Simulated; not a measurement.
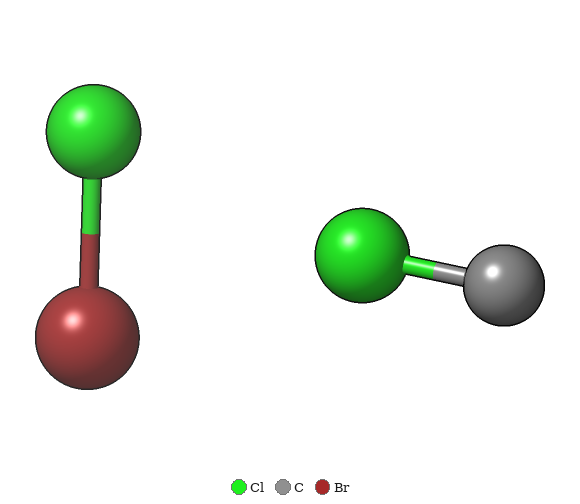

The species has charge +1 and is a spin singlet. Computed geometry: PBE0-D4/def2-TZVP optimisation. No frequency run is at hand to confirm it as a minimum. Properties computed with RKS PBE0-D4/def2-TZVPP.

Give the HOMO–LUMO gap at this level.

2.49 eV.

Estimate the HOMO energy (Kohn–Sham orbital).

−13.03 eV.

The PBE0-D4/def2-TZVPP run behind this (4 atoms in its input) took 3.1 s of wall time on 2 threads of Arm Neoverse V2. The host was shared with other jobs. The program was a development build.
